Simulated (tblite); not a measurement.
# Run report: C$_{6}$H$_{9}$BFS (charge −1), geometry relaxation (part 3 of 4)

Continued. System: C$_{6}$H$_{9}$BFS, charge −1, SMILES C[B-](C)(F)c1cccs1. Method: GFN2-xTB geometry optimisation, gas phase (tblite 0.8.0). 

Geometry of the input (Å):
```
C  -1.8791  -1.1399  0.1655
B  -1.0512  0.1030  -0.3444
C  -1.7405  1.2573  -1.0890
C  0.4830  0.1353  -0.0842
C  1.2704  -0.7731  0.6637
C  2.6373  -0.4400  0.6704
C  2.9136  0.7216  -0.0350
S  1.5076  1.3903  -0.6967
H  -1.9649  -1.8378  -0.6870
H  -1.4719  -1.7092  1.0094
H  -2.9365  -0.8591  0.4207
H  -2.3810  1.8173  -0.3619
H  -1.1068  1.9935  -1.5700
H  -2.4651  0.8747  -1.8463
H  0.8480  -1.6294  1.1508
H  3.4098  -1.0178  1.2132
H  3.8817  1.2035  -0.1674
F  -0.9218  0.8681  0.9243
```

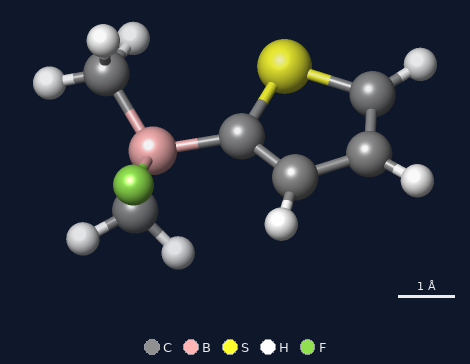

Figure 1. The geometry at step 146 of the log (ball-and-stick view, seen at a tilt).

Trajectory as extended XYZ, continued:
```
18
Properties=species:S:1:pos:R:3:forces:R:3 step=111 energy=-731.62706
C    -1.8491   -1.1384    0.1201   -0.0070   0.0000  -0.0200
B    -1.1793    0.3668    0.1959    0.0860  -0.0950   0.0230
C    -1.7137    1.3425   -1.0082   -0.0020  -0.0710   0.0610
C     0.4504    0.2258    0.1494    0.0280  -0.0190  -0.0230
C     1.2667   -0.6359    0.8206    0.0020   0.0250   0.0180
C     2.6518   -0.4909    0.5623   -0.0180   0.0080  -0.0300
C     2.9026    0.4954   -0.3342    0.0050  -0.0030   0.0060
S     1.4394    1.2531   -0.8541    0.0000  -0.0200   0.0170
H    -1.5153   -1.6826   -0.7665   -0.0180   0.0220   0.0510
H    -1.5929   -1.7428    0.9931   -0.0040   0.0460  -0.0670
H    -2.9388   -1.0828    0.0786    0.0420  -0.0060  -0.0010
H    -2.7954    1.4730   -0.9565    0.0090   0.0350  -0.0450
H    -1.2597    2.3328   -0.9552   -0.0210   0.0020  -0.0130
H    -1.4749    0.9233   -1.9866   -0.0260   0.0300  -0.0050
H     0.8790   -1.3747    1.5032   -0.0030   0.0210   0.0040
H     3.4269   -1.0938    1.0166   -0.0610   0.0060   0.0010
H     3.8464    0.8308   -0.7219    0.0090   0.0050  -0.0090
F    -1.5112    0.9568    1.4796   -0.0210   0.0150   0.0330
18
Properties=species:S:1:pos:R:3:forces:R:3 step=116 energy=-731.63095
C    -1.8531   -1.1430    0.0964    0.0100  -0.0130   0.0010
B    -1.1710    0.3532    0.1921   -0.0320   0.0360   0.0210
C    -1.7157    1.3437   -0.9953   -0.0060   0.0330  -0.0460
C     0.4549    0.2185    0.1367   -0.0080  -0.0030   0.0040
C     1.2689   -0.6106    0.8487    0.0020  -0.0070  -0.0170
C     2.6527   -0.4746    0.5854    0.0090   0.0070   0.0030
C     2.9075    0.4769   -0.3468   -0.0060  -0.0160   0.0100
S     1.4436    1.2092   -0.9015   -0.0010  -0.0130   0.0000
H    -1.5965   -1.6428   -0.8397   -0.0120   0.0150   0.0290
H    -1.5293   -1.7914    0.9121   -0.0100   0.0200  -0.0280
H    -2.9420   -1.0816    0.1491    0.0520  -0.0020  -0.0150
H    -2.7996    1.4688   -0.9571    0.0280  -0.0090   0.0040
H    -1.2754    2.3418   -0.9340   -0.0100  -0.0520   0.0200
H    -1.4683    0.9437   -1.9807   -0.0180   0.0160   0.0150
H     0.8758   -1.3218    1.5570    0.0190   0.0220   0.0090
H     3.4240   -1.0587    1.0664   -0.0090  -0.0150   0.0180
H     3.8545    0.7967   -0.7407   -0.0150   0.0060  -0.0160
F    -1.4982    0.9304    1.4880    0.0070  -0.0270  -0.0130
18
Properties=species:S:1:pos:R:3:forces:R:3 step=121 energy=-731.63414
C    -1.8478   -1.1475    0.0600   -0.0010   0.0070  -0.0020
B    -1.1678    0.3450    0.1842    0.0070   0.0110  -0.0180
C    -1.7217    1.3533   -0.9846   -0.0290  -0.0100   0.0010
C     0.4573    0.2087    0.1275   -0.0110   0.0290  -0.0120
C     1.2717   -0.5743    0.8886   -0.0070   0.0150   0.0180
C     2.6554   -0.4563    0.6195   -0.0060  -0.0100   0.0100
C     2.9119    0.4374   -0.3677    0.0130  -0.0100  -0.0030
S     1.4473    1.1304   -0.9699   -0.0120   0.0120  -0.0150
H    -1.7002   -1.5786   -0.9298    0.0270  -0.0150  -0.0220
H    -1.4376   -1.8471    0.7874   -0.0040  -0.0220   0.0120
H    -2.9220   -1.0922    0.2342   -0.0250  -0.0150   0.0030
H    -2.8085    1.4490   -0.9505    0.0180   0.0110   0.0030
H    -1.3063    2.3567   -0.8876    0.0100   0.0140   0.0010
H    -1.4603    0.9881   -1.9798    0.0050   0.0120   0.0310
H     0.8811   -1.2268    1.6512   -0.0060  -0.0230   0.0090
H     3.4154   -1.0215    1.1386    0.0390   0.0250   0.0050
H     3.8570    0.7436   -0.7781   -0.0200  -0.0310  -0.0070
F    -1.4922    0.8904    1.4932    0.0020   0.0000  -0.0140
18
Properties=species:S:1:pos:R:3:forces:R:3 step=126 energy=-731.63699
C    -1.8415   -1.1552    0.0297    0.0010  -0.0340   0.0090
B    -1.1698    0.3403    0.1799   -0.0380  -0.0140   0.0570
C    -1.7232    1.3662   -0.9705    0.0400   0.0090   0.0050
C     0.4545    0.2157    0.1336   -0.0120  -0.0210  -0.0010
C     1.2680   -0.5314    0.9315    0.0490  -0.0390   0.0100
C     2.6511   -0.4421    0.6443    0.0030   0.0520  -0.0430
C     2.9042    0.3931   -0.3949   -0.0220   0.0060   0.0270
S     1.4413    1.0734   -1.0161   -0.0080  -0.0280  -0.0150
H    -1.7534   -1.5350   -0.9893    0.0000  -0.0110   0.0270
H    -1.3766   -1.8848    0.6942   -0.0050   0.0030  -0.0200
H    -2.9029   -1.1255    0.2821    0.0290   0.0020  -0.0460
H    -2.8120    1.4394   -0.9644    0.0350   0.0290   0.0110
H    -1.3217    2.3710   -0.8294   -0.0490   0.0070  -0.0300
H    -1.4239    1.0328   -1.9655   -0.0120   0.0230   0.0020
H     0.8811   -1.1496    1.7254   -0.0190   0.0260  -0.0100
H     3.4180   -0.9789    1.1846   -0.0070   0.0130   0.0000
H     3.8433    0.6699   -0.8361    0.0260  -0.0330   0.0060
F    -1.5035    0.8592    1.4971   -0.0110   0.0100   0.0120
18
Properties=species:S:1:pos:R:3:forces:R:3 step=131 energy=-731.64221
C    -1.8097   -1.1726   -0.0255   -0.0110   0.0030   0.0060
B    -1.1762    0.3375    0.1808    0.0590   0.0010  -0.0210
C    -1.7340    1.3988   -0.9381   -0.0300   0.0280  -0.0360
C     0.4493    0.2216    0.1338    0.0540  -0.0320   0.0370
C     1.2627   -0.4549    0.9968   -0.0590   0.0440  -0.0710
C     2.6419   -0.4159    0.6851    0.0220   0.0650  -0.0450
C     2.8947    0.3093   -0.4355   -0.0020  -0.0760   0.0350
S     1.4333    0.9416   -1.1141   -0.0180  -0.0970   0.1200
H    -1.8092   -1.4703   -1.0749    0.0100   0.0080   0.0150
H    -1.2549   -1.9328    0.5277   -0.0350   0.0330  -0.0050
H    -2.8419   -1.2060    0.3261    0.0150  -0.0020  -0.0330
H    -2.8260    1.4270   -0.9597    0.0550  -0.0020  -0.0140
H    -1.3911    2.4165   -0.7389   -0.0030  -0.0470   0.0050
H    -1.3914    1.1350   -1.9425   -0.0430   0.0080   0.0810
H     0.8688   -0.9834    1.8518    0.0230   0.0560  -0.0520
H     3.4043   -0.9076    1.2752   -0.0090   0.0420  -0.0550
H     3.8335    0.5039   -0.9222   -0.0180  -0.0030   0.0370
F    -1.5212    0.8107    1.5103   -0.0100  -0.0290  -0.0030
18
Properties=species:S:1:pos:R:3:forces:R:3 step=136 energy=-731.64784
C    -1.8068   -1.1776   -0.0678   -0.0260  -0.0070  -0.0210
B    -1.1767    0.3293    0.1900   -0.0360   0.0230  -0.0230
C    -1.7320    1.4208   -0.9051    0.0680   0.0000  -0.0200
C     0.4466    0.2172    0.1482    0.0080  -0.0200   0.0030
C     1.2727   -0.3934    1.0449    0.0070   0.0510  -0.0210
C     2.6462   -0.3867    0.7067    0.0050  -0.0010  -0.0590
C     2.8793    0.2351   -0.4766   -0.0110  -0.0210   0.0230
S     1.4084    0.8225   -1.1722   -0.0020  -0.0420   0.0300
H    -1.8421   -1.4271   -1.1291    0.0350   0.0280  -0.0090
H    -1.2313   -1.9615    0.4264    0.0110   0.0220   0.0300
H    -2.8268   -1.2437    0.3127    0.0040   0.0430  -0.0090
H    -2.8177    1.3894   -0.9964   -0.0230   0.0200   0.0160
H    -1.4559    2.4457   -0.6434   -0.0160  -0.0890   0.0130
H    -1.3172    1.2201   -1.8951   -0.0270   0.0070   0.0170
H     0.8957   -0.8424    1.9479   -0.0250  -0.0030   0.0240
H     3.4215   -0.8375    1.3103   -0.0090   0.0230   0.0030
H     3.8096    0.3833   -0.9918    0.0190   0.0120  -0.0020
F    -1.5405    0.7648    1.5267    0.0190  -0.0470   0.0070
18
Properties=species:S:1:pos:R:3:forces:R:3 step=141 energy=-731.65300
C    -1.8036   -1.1824   -0.1128   -0.0070   0.0080   0.0460
B    -1.1762    0.3174    0.1914   -0.0080  -0.0240   0.0130
C    -1.7312    1.4377   -0.8725    0.0210  -0.0260   0.0310
C     0.4447    0.2079    0.1492   -0.0200  -0.0180  -0.0020
C     1.2826   -0.3235    1.0829   -0.0250  -0.0400   0.0730
C     2.6501   -0.3556    0.7229   -0.0110  -0.0310   0.0670
C     2.8669    0.1594   -0.5112    0.0080   0.0240  -0.0510
S     1.3851    0.6860   -1.2337    0.0470   0.0060  -0.0270
H    -1.8665   -1.3875   -1.1798    0.0250   0.0050  -0.0660
H    -1.2145   -1.9834    0.3369    0.0150   0.0280   0.0180
H    -2.8108   -1.2624    0.2958   -0.0280   0.0240  -0.0190
H    -2.8081    1.3597   -1.0165   -0.0530   0.0180  -0.0030
H    -1.5209    2.4578   -0.5486    0.0180  -0.0200   0.0330
H    -1.2611    1.3067   -1.8471   -0.0150  -0.0040  -0.0430
H     0.9139   -0.6952    2.0264    0.0140   0.0350  -0.0370
H     3.4310   -0.7561    1.3544   -0.0020   0.0310  -0.0070
H     3.7920    0.2704   -1.0443    0.0160  -0.0060  -0.0280
F    -1.5405    0.7015    1.5429    0.0040  -0.0090   0.0010
18
Properties=species:S:1:pos:R:3:forces:R:3 step=146 energy=-731.65906
C    -1.7934   -1.1850   -0.1716   -0.0220   0.0360   0.0100
B    -1.1767    0.2986    0.1982    0.0050   0.0080   0.0080
C    -1.7402    1.4574   -0.8195   -0.0210  -0.0010   0.0130
C     0.4401    0.1898    0.1407    0.0520  -0.0010   0.0350
C     1.2895   -0.2301    1.1210    0.0360  -0.0050  -0.0610
C     2.6514   -0.3116    0.7444   -0.0150   0.0530  -0.0700
C     2.8534    0.0501   -0.5485    0.0070  -0.0270   0.0600
S     1.3617    0.4900   -1.3069   -0.0190   0.0050   0.0200
H    -1.8514   -1.3273   -1.2494    0.0000  -0.0540  -0.0270
H    -1.1932   -1.9963    0.2400   -0.0040  -0.0330   0.0070
H    -2.7986   -1.2861    0.2362   -0.0310  -0.0200  -0.0430
H    -2.8029    1.3319   -1.0344    0.0110   0.0220   0.0200
H    -1.6082    2.4623   -0.4153    0.0210  -0.0270   0.0040
H    -1.2090    1.4156   -1.7714   -0.0350   0.0200  -0.0100
H     0.9312   -0.4853    2.1047    0.0170   0.0290  -0.0110
H     3.4425   -0.6236    1.4089    0.0430  -0.0140   0.0280
H     3.7707    0.0915   -1.1094   -0.0520  -0.0150   0.0390
F    -1.5340    0.6165    1.5685    0.0080   0.0250  -0.0210
18
Properties=species:S:1:pos:R:3:forces:R:3 step=151 energy=-731.66488
C    -1.7820   -1.1898   -0.2249   -0.0040  -0.0140  -0.0290
B    -1.1759    0.2828    0.1982   -0.0050  -0.0150  -0.0180
C    -1.7480    1.4776   -0.7717    0.0060   0.0350   0.0010
C     0.4387    0.1733    0.1398    0.0350   0.0330   0.0330
C     1.3032   -0.1454    1.1451   -0.0240   0.0670  -0.0060
C     2.6579   -0.2674    0.7564    0.0350  -0.0160  -0.0630
C     2.8315   -0.0572   -0.5736    0.0510   0.0260   0.0560
S     1.3309    0.3186   -1.3490    0.0090  -0.0490   0.0520
H    -1.7931   -1.3234   -1.3071    0.0120  -0.0060   0.0180
H    -1.1930   -2.0031    0.2007   -0.0500  -0.0440   0.0120
H    -2.8041   -1.2985    0.1359   -0.0200  -0.0310  -0.0230
H    -2.7963    1.3229   -1.0287   -0.0190   0.0160   0.0030
H    -1.6758    2.4552   -0.2922    0.0340  -0.0160  -0.0230
H    -1.1874    1.5265   -1.7074   -0.0390   0.0060   0.0310
H     0.9518   -0.2764    2.1567    0.0700  -0.0090  -0.0490
H     3.4718   -0.5046    1.4291   -0.0630  -0.0050  -0.0020
H     3.7402   -0.0852   -1.1473   -0.0300   0.0050   0.0030
F    -1.5376    0.5525    1.5762    0.0030   0.0180   0.0030
18
Properties=species:S:1:pos:R:3:forces:R:3 step=156 energy=-731.66974
C    -1.7749   -1.1972   -0.2764   -0.0370  -0.0610   0.0130
B    -1.1795    0.2655    0.2007    0.0060   0.0260  -0.0270
C    -1.7679    1.4959   -0.7198    0.0570   0.0160  -0.0060
C     0.4414    0.1736    0.1421   -0.0020  -0.0710  -0.0230
C     1.3276   -0.0389    1.1564   -0.0660  -0.0230   0.0680
C     2.6724   -0.2251    0.7570    0.0120   0.0800  -0.0860
C     2.8244   -0.1496   -0.5899   -0.0450  -0.0600   0.0440
S     1.3057    0.1359   -1.3746    0.0100   0.0260   0.1420
H    -1.6828   -1.3350   -1.3554    0.0300   0.0270   0.0490
H    -1.2446   -2.0221    0.2049   -0.0480   0.0070  -0.0140
H    -2.8327   -1.2999   -0.0227    0.0690   0.0300  -0.0090
H    -2.8033    1.3226   -1.0170    0.0090   0.0400   0.0460
H    -1.7338    2.4390   -0.1712   -0.0210  -0.0160  -0.0440
H    -1.1889    1.6311   -1.6351   -0.0090  -0.0300   0.0170
H     1.0060   -0.0766    2.1885    0.0460   0.0400  -0.1460
H     3.4907   -0.3918    1.4439   -0.0190  -0.0170  -0.0170
H     3.7134   -0.2695   -1.1811    0.0060   0.0340   0.0130
F    -1.5402    0.5006    1.5861    0.0020  -0.0490  -0.0210
18
Properties=species:S:1:pos:R:3:forces:R:3 step=161 energy=-731.67403
C    -1.7812   -1.2008   -0.2738    0.0130  -0.0010   0.0050
B    -1.1769    0.2595    0.1962   -0.0120  -0.0320   0.0120
C    -1.7647    1.4939   -0.7167    0.0010  -0.0130  -0.0150
C     0.4411    0.1644    0.1333   -0.0140  -0.0140   0.0110
C     1.3270   -0.0362    1.1486    0.0070  -0.0020   0.0170
C     2.6733   -0.2135    0.7521    0.0110  -0.0180   0.0870
C     2.8269   -0.1513   -0.5922   -0.0010   0.0030  -0.0340
S     1.3089    0.1328   -1.3751    0.0100   0.0040  -0.0580
H    -1.6629   -1.3496   -1.3469    0.0080  -0.0120  -0.0050
H    -1.2774   -2.0265    0.2319   -0.0250  -0.0040  -0.0110
H    -2.8437   -1.2783   -0.0417    0.0000   0.0050  -0.0170
H    -2.8025    1.3262   -1.0100    0.0160   0.0200   0.0330
H    -1.7311    2.4330   -0.1645    0.0110   0.0330  -0.0200
H    -1.1892    1.6306   -1.6333   -0.0010  -0.0180   0.0070
H     1.0076   -0.0606    2.1760   -0.0110   0.0070   0.0280
H     3.4870   -0.3903    1.4421   -0.0100   0.0200  -0.0170
H     3.7230   -0.2575   -1.1741   -0.0010   0.0170  -0.0330
F    -1.5324    0.4826    1.5843   -0.0010   0.0070   0.0100
18
Properties=species:S:1:pos:R:3:forces:R:3 step=166 energy=-731.67683
C    -1.8069   -1.2086   -0.2801   -0.0030   0.0300   0.0150
B    -1.1813    0.2363    0.2078    0.0170   0.0080  -0.0080
C    -1.7462    1.4915   -0.6967    0.0150   0.0190   0.0160
C     0.4376    0.1340    0.1378    0.0070   0.0270  -0.0130
C     1.3394   -0.0177    1.1476    0.0010  -0.0100   0.0010
C     2.6841   -0.1892    0.7423   -0.0030   0.0070  -0.0050
C     2.8220   -0.1635   -0.6060   -0.0190   0.0280  -0.0290
S     1.2922    0.0816   -1.3805   -0.0120  -0.0430   0.0100
H    -1.6105   -1.3801   -1.3374   -0.0030  -0.0130  -0.0360
H    -1.3813   -2.0464    0.2731    0.0190  -0.0060   0.0170
H    -2.8864   -1.2411   -0.1315   -0.0090   0.0100  -0.0200
H    -2.7752    1.3364   -1.0211   -0.0300  -0.0130   0.0210
H    -1.7269    2.4215   -0.1274    0.0250   0.0080  -0.0020
H    -1.1473    1.6486   -1.5942    0.0090  -0.0330  -0.0110
H     1.0357   -0.0035    2.1795   -0.0280  -0.0240   0.0430
H     3.5060   -0.3332    1.4290    0.0120   0.0140  -0.0090
H     3.7090   -0.2640   -1.2036    0.0040  -0.0010   0.0150
F    -1.5311    0.4560    1.5978   -0.0040  -0.0100  -0.0050
18
Properties=species:S:1:pos:R:3:forces:R:3 step=172 energy=-731.67909
C    -1.8149   -1.2094   -0.2772   -0.0170  -0.0230  -0.0130
B    -1.1832    0.2303    0.2099    0.0140   0.0330   0.0010
C    -1.7307    1.4914   -0.6949   -0.0270   0.0010   0.0040
C     0.4330    0.1231    0.1408    0.0080  -0.0240   0.0040
C     1.3373   -0.0267    1.1484    0.0210  -0.0010   0.0030
C     2.6825   -0.1800    0.7365    0.0070   0.0070  -0.0090
C     2.8147   -0.1486   -0.6129    0.0090  -0.0160   0.0250
S     1.2789    0.0676   -1.3806    0.0010   0.0130  -0.0220
H    -1.5960   -1.3983   -1.3288   -0.0130  -0.0070   0.0170
H    -1.4095   -2.0433    0.2996   -0.0170   0.0180  -0.0210
H    -2.8989   -1.2263   -0.1533    0.0250  -0.0080  -0.0210
H    -2.7630    1.3484   -1.0156   -0.0170  -0.0040   0.0020
H    -1.6996    2.4223   -0.1286    0.0380   0.0190   0.0060
H    -1.1288    1.6355   -1.5924   -0.0110  -0.0210  -0.0180
H     1.0318   -0.0263    2.1807    0.0020   0.0030   0.0190
H     3.5131   -0.3106    1.4161   -0.0090   0.0100  -0.0010
H     3.7035   -0.2418   -1.2093   -0.0110   0.0050   0.0010
F    -1.5375    0.4513    1.5978   -0.0020  -0.0050   0.0220
18
Properties=species:S:1:pos:R:3:forces:R:3 step=177 energy=-731.68172
C    -1.8231   -1.2115   -0.2811    0.0040  -0.0080  -0.0140
B    -1.1816    0.2258    0.2105   -0.0260  -0.0550  -0.0090
C    -1.7285    1.4921   -0.6887    0.0600  -0.0410  -0.0040
C     0.4346    0.1056    0.1394   -0.0380   0.0430  -0.0180
C     1.3393   -0.0339    1.1475   -0.0190  -0.0100   0.0160
C     2.6868   -0.1645    0.7358   -0.0220  -0.0380   0.0550
C     2.8190   -0.1397   -0.6120    0.0000   0.0450  -0.0630
S     1.2825    0.0622   -1.3822   -0.0290   0.0080  -0.0020
H    -1.5643   -1.4372   -1.3169    0.0110   0.0270   0.0340
H    -1.4625   -2.0366    0.3364   -0.0160   0.0100  -0.0290
H    -2.9107   -1.2034   -0.2088   -0.0130  -0.0090   0.0040
H    -2.7724    1.3696   -0.9753   -0.0470   0.0190   0.0380
H    -1.6452    2.4329   -0.1445    0.0000   0.0010   0.0160
H    -1.1551    1.5993   -1.6088    0.0180  -0.0120  -0.0470
H     1.0276   -0.0498    2.1788    0.0350   0.0300  -0.0080
H     3.5152   -0.2801    1.4177    0.0500  -0.0040   0.0280
H     3.7065   -0.2083   -1.2130    0.0190  -0.0150   0.0170
F    -1.5352    0.4358    1.6017    0.0150   0.0090  -0.0140
```

Run time: the GFN2-xTB geometry optimisation behind this (18 atoms in its input) took 2.7 s of wall time on one thread of Arm Neoverse V2. The host was shared with other jobs.
